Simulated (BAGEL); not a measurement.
# doublet CH5AlS+ at 5 levels

Aim: a comparison of 5 runs (UHF/STO-3G, UHF/3-21G, ROHF/6-31G*, ROHF/cc-pVDZ, UHF/cc-pVDZ) of doublet CH5AlS+. 

The calculation is run with BAGEL 1.2.2.

**1. The structure to begin with**

CH5AlS+ has 8 atoms, charge +1, and is taken as a doublet. SMILES of the parent species: `[H][Al]([H])[S]C`. The shape comes from GFN2-xTB, which is rough for such elements, and wasn't checked as a minimum. This is one conformer, not always the lowest. That shape belongs to the parent species and isn't relaxed for this state.

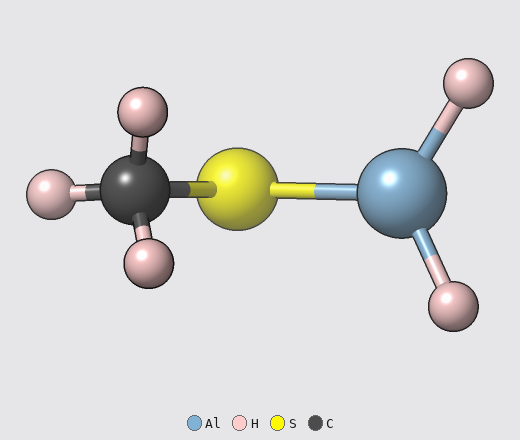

Viewed from a chosen angle; aluminium light blue, hydrogen pink, sulfur yellow, carbon dark grey.

**2. The energy at UHF/STO-3G (density fitting with qzvpp-jkfit) (run 1)**

calc.json

```json
{ "bagel" : [

{
  "title" : "molecule",
  "basis" : "sto-3g",
  "df_basis" : "qzvpp-jkfit",
  "angstrom" : true,
  "geometry" : [
    { "atom" : "Al", "xyz" : [       0.658690,       1.222840,      -1.063900 ] },
    { "atom" : "H", "xyz" : [       2.196830,       1.209960,      -1.025640 ] },
    { "atom" : "H", "xyz" : [      -0.057820,       2.582300,      -1.130220 ] },
    { "atom" : "S", "xyz" : [      -0.477270,      -0.645380,      -1.004360 ] },
    { "atom" : "C", "xyz" : [      -0.560570,      -1.025390,       0.803810 ] },
    { "atom" : "H", "xyz" : [       0.438490,      -1.084330,       1.223620 ] },
    { "atom" : "H", "xyz" : [      -1.051480,      -1.989960,       0.880350 ] },
    { "atom" : "H", "xyz" : [      -1.146870,      -0.270040,       1.316340 ] }
  ]
},

{
  "title" : "uhf",
  "charge" : 1,
  "nopen" : 1
},

{
  "title" : "print",
  "file" : "orbitals.molden",
  "orbitals" : true
}

]}
```

Started as:

```
$ BAGEL_NUM_THREADS=1 BAGEL calc.json > calc.out
```

Log:

```text
* using 1 threads per process

  ===============================================================
  ===============================================================

  *** Geometry ***

  { "atom" : "Al", "xyz" : [      1.244744,      2.310833,     -2.010480 ] },
  { "atom" : "H", "xyz" : [      4.151407,      2.286493,     -1.938179 ] },
  { "atom" : "H", "xyz" : [     -0.109264,      4.879840,     -2.135806 ] },
  { "atom" : "S", "xyz" : [     -0.901910,     -1.219591,     -1.897965 ] },
  { "atom" : "C", "xyz" : [     -1.059324,     -1.937706,      1.518981 ] },
  { "atom" : "H", "xyz" : [      0.828626,     -2.049087,      2.312307 ] },
  { "atom" : "H", "xyz" : [     -1.987009,     -3.760479,      1.663620 ] },
  { "atom" : "H", "xyz" : [     -2.167270,     -0.510302,      2.487522 ] },

  Number of auxiliary basis functions:      421

  Since a DF basis is specified, we compute 2- and 3-index integrals:
    o Being stored without compression. Storage requirement is 0.003 GB

  Number of basis functions:       28
  Number of electrons      :       40

    * METHOD: MOLECULE                             0.12

  *** Open-shell HF ***

  === Nuclear Repulsion ===
   133.4464279885

      * DIIS with orbital gradients will be used.

  === UHF iteration (sto-3g) ===
      0       -672.29510375          0.02409844           0.02
      1       -672.34875983          0.00609171           0.02
      2       -672.35293661          0.00188904           0.02
      3       -672.35354585          0.00067533           0.02
      4       -672.35370568          0.00011193           0.02
      5       -672.35374025          0.00002543           0.02
      6       -672.35375330          0.00000930           0.02
      7       -672.35375916          0.00000596           0.02
      8       -672.35376202          0.00000275           0.02
      9       -672.35376198          0.00000176           0.02
     10       -672.35376203          0.00000088           0.02
     11       -672.35376207          0.00000037           0.02
     12       -672.35376208          0.00000018           0.02
     13       -672.35376208          0.00000008           0.02
     14       -672.35376208          0.00000003           0.02
     15       -672.35376208          0.00000002           0.02
     16       -672.35376208          0.00000001           0.03
     17       -672.35376208          0.00000001           0.02
    * SCF iteration converged.

    * S^2 (UHF) is 0.7577

    * Permanent dipole moment:
           (    0.037823,     0.074705,    -0.166899) a.u.

    * METHOD: UHF                                  0.50

    * METHOD: PRINT                                0.00

  ===============================================================
```

Wall time 0.74 s (1 thread of Arm Neoverse V1, shared host).

**3. The energy at UHF/3-21G (density fitting with qzvpp-jkfit) (run 2)**

input.json

```json
{ "bagel" : [

{
  "title" : "molecule",
  "basis" : "3-21g",
  "df_basis" : "qzvpp-jkfit",
  "angstrom" : true,
  "geometry" : [
    { "atom" : "Al", "xyz" : [    0.658690,    1.222840,   -1.063900 ] },
    { "atom" : "H", "xyz" : [    2.196830,    1.209960,   -1.025640 ] },
    { "atom" : "H", "xyz" : [   -0.057820,    2.582300,   -1.130220 ] },
    { "atom" : "S", "xyz" : [   -0.477270,   -0.645380,   -1.004360 ] },
    { "atom" : "C", "xyz" : [   -0.560570,   -1.025390,    0.803810 ] },
    { "atom" : "H", "xyz" : [    0.438490,   -1.084330,    1.223620 ] },
    { "atom" : "H", "xyz" : [   -1.051480,   -1.989960,    0.880350 ] },
    { "atom" : "H", "xyz" : [   -1.146870,   -0.270040,    1.316340 ] }
  ]
},
{
  "title" : "uhf",
  "charge" : 1,
  "nopen" : 1
},
{
  "title" : "print",
  "file" : "orbitals.molden",
  "orbitals" : true
}

]}
```

Started as:

```
$ BAGEL_NUM_THREADS=1 BAGEL input.json > input.out
```

Log:

```text
* using 1 threads per process

  ===============================================================
  ===============================================================

  *** Geometry ***

  { "atom" : "Al", "xyz" : [      1.244744,      2.310833,     -2.010480 ] },
  { "atom" : "H", "xyz" : [      4.151407,      2.286493,     -1.938179 ] },
  { "atom" : "H", "xyz" : [     -0.109264,      4.879840,     -2.135806 ] },
  { "atom" : "S", "xyz" : [     -0.901910,     -1.219591,     -1.897965 ] },
  { "atom" : "C", "xyz" : [     -1.059324,     -1.937706,      1.518981 ] },
  { "atom" : "H", "xyz" : [      0.828626,     -2.049087,      2.312307 ] },
  { "atom" : "H", "xyz" : [     -1.987009,     -3.760479,      1.663620 ] },
  { "atom" : "H", "xyz" : [     -2.167270,     -0.510302,      2.487522 ] },

  Number of auxiliary basis functions:      421

  Since a DF basis is specified, we compute 2- and 3-index integrals:
    o Being stored without compression. Storage requirement is 0.007 GB

  Number of basis functions:       45
  Number of electrons      :       40

    * METHOD: MOLECULE                             0.12

  *** Open-shell HF ***

  === Nuclear Repulsion ===
   133.4464279885

      * DIIS with orbital gradients will be used.

  === UHF iteration (3-21g) ===
      0       -676.34684522          0.02196426           0.04
      1       -676.40168625          0.00644691           0.04
      2       -676.40905850          0.00284564           0.04
      3       -676.41126032          0.00098460           0.04
      4       -676.41150870          0.00036933           0.04
      5       -676.41159686          0.00009144           0.04
      6       -676.41161677          0.00003985           0.04
      7       -676.41162643          0.00002348           0.04
      8       -676.41163310          0.00000858           0.04
      9       -676.41163386          0.00000298           0.04
     10       -676.41163387          0.00000227           0.04
     11       -676.41163388          0.00000190           0.04
     12       -676.41163388          0.00000110           0.04
     13       -676.41163388          0.00000042           0.04
     14       -676.41163388          0.00000018           0.04
     15       -676.41163389          0.00000011           0.04
     16       -676.41163389          0.00000006           0.04
     17       -676.41163389          0.00000003           0.04
     18       -676.41163389          0.00000001           0.04
     19       -676.41163389          0.00000001           0.04
    * SCF iteration converged.

    * S^2 (UHF) is 0.7574

    * Permanent dipole moment:
           (   -0.004778,     0.053451,    -0.560426) a.u.

    * METHOD: UHF                                  0.93

    * METHOD: PRINT                                0.01

  ===============================================================
```

Wall time 1.2 s (1 thread of Arm Neoverse V1, shared host).

Runs 3 to 4 aren't shown in full; the table further down has their settings and results.

**4. The energy at UHF/cc-pVDZ (density fitting with qzvpp-jkfit) (run 5)**

job.json

```json
{ "bagel": [

{
  "title": "molecule",
  "basis": "cc-pvdz.json",
  "df_basis": "qzvpp-jkfit",
  "angstrom": true,
  "geometry": [
    { "atom": "Al", "xyz": [    0.658690,    1.222840,   -1.063900 ] },
    { "atom": "H", "xyz": [    2.196830,    1.209960,   -1.025640 ] },
    { "atom": "H", "xyz": [   -0.057820,    2.582300,   -1.130220 ] },
    { "atom": "S", "xyz": [   -0.477270,   -0.645380,   -1.004360 ] },
    { "atom": "C", "xyz": [   -0.560570,   -1.025390,    0.803810 ] },
    { "atom": "H", "xyz": [    0.438490,   -1.084330,    1.223620 ] },
    { "atom": "H", "xyz": [   -1.051480,   -1.989960,    0.880350 ] },
    { "atom": "H", "xyz": [   -1.146870,   -0.270040,    1.316340 ] }
  ]
},
{ "title": "uhf", "charge": 1, "nopen": 1 },
{ "title": "print", "file": "orbitals.molden", "orbitals": true }

]}
```

The basis set cc-pVDZ is read from a file made from the Basis Set Exchange's data (not shown).

Started as:

```
$ BAGEL_NUM_THREADS=1 BAGEL job.json > job.out
```

Log:

```text
* using 1 threads per process

  ===============================================================
  ===============================================================

  *** Geometry ***

  { "atom" : "Al", "xyz" : [      1.244744,      2.310833,     -2.010480 ] },
  { "atom" : "H", "xyz" : [      4.151407,      2.286493,     -1.938179 ] },
  { "atom" : "H", "xyz" : [     -0.109264,      4.879840,     -2.135806 ] },
  { "atom" : "S", "xyz" : [     -0.901910,     -1.219591,     -1.897965 ] },
  { "atom" : "C", "xyz" : [     -1.059324,     -1.937706,      1.518981 ] },
  { "atom" : "H", "xyz" : [      0.828626,     -2.049087,      2.312307 ] },
  { "atom" : "H", "xyz" : [     -1.987009,     -3.760479,      1.663620 ] },
  { "atom" : "H", "xyz" : [     -2.167270,     -0.510302,      2.487522 ] },

  Number of auxiliary basis functions:      421

  Since a DF basis is specified, we compute 2- and 3-index integrals:
    o Being stored without compression. Storage requirement is 0.019 GB

  Number of basis functions:       75
  Number of electrons      :       40

    * METHOD: MOLECULE                             0.17

  *** Open-shell HF ***

  === Nuclear Repulsion ===
   133.4464279885

      * DIIS with orbital gradients will be used.

  === UHF iteration (cc-pvdz.json) ===
      0       -679.83983499          0.02286896           0.08
      1       -679.92898726          0.00893161           0.08
      2       -679.94292975          0.00415723           0.08
      3       -679.94607037          0.00148906           0.08
      4       -679.94714403          0.00039413           0.08
      5       -679.94723951          0.00016620           0.08
      6       -679.94728322          0.00002967           0.08
      7       -679.94729110          0.00001532           0.08
      8       -679.94729537          0.00000770           0.08
      9       -679.94729676          0.00000258           0.08
     10       -679.94729688          0.00000056           0.08
     11       -679.94729688          0.00000027           0.08
     12       -679.94729688          0.00000017           0.08
     13       -679.94729688          0.00000011           0.08
     14       -679.94729688          0.00000007           0.08
     15       -679.94729688          0.00000005           0.08
     16       -679.94729688          0.00000003           0.08
     17       -679.94729688          0.00000002           0.08
     18       -679.94729688          0.00000001           0.08
     19       -679.94729688          0.00000001           0.08
    * SCF iteration converged.

    * S^2 (UHF) is 0.7617

    * Permanent dipole moment:
           (    0.187350,     0.363161,    -0.461870) a.u.

    * METHOD: UHF                                  1.72

    * METHOD: PRINT                                0.02

  ===============================================================
```

Run time: 2 s. Hardware: 1 thread of Arm Neoverse V1, shared host; peak memory 0.094 GiB.

**5. All runs side by side**

```tsv
run	level	energy (Eh)	⟨S²⟩	wall time
1	UHF/STO-3G (density fitting with qzvpp-jkfit)	-672.353762	0.758	0.74 s
2	UHF/3-21G (density fitting with qzvpp-jkfit)	-676.411634	0.757	1.2 s
3	ROHF/6-31G* (density fitting with qzvpp-jkfit, spherical functions)	-679.905601	0.750	1.5 s
4	ROHF/cc-pVDZ (density fitting with qzvpp-jkfit)	-679.942622	0.750	1.9 s
5	UHF/cc-pVDZ (density fitting with qzvpp-jkfit)	-679.947297	0.762	2 s
```

**6. Outcome**

| quantity | value |
| --- | --- |
| run 5: total energy | -679.94730 Eh |
| run 5: ⟨S²⟩ | 0.762 |

**Reading.** In run 1 the basis is minimal, so dipoles, gaps and forces are rough. All runs together took 7.3 s, the longest 2 s.
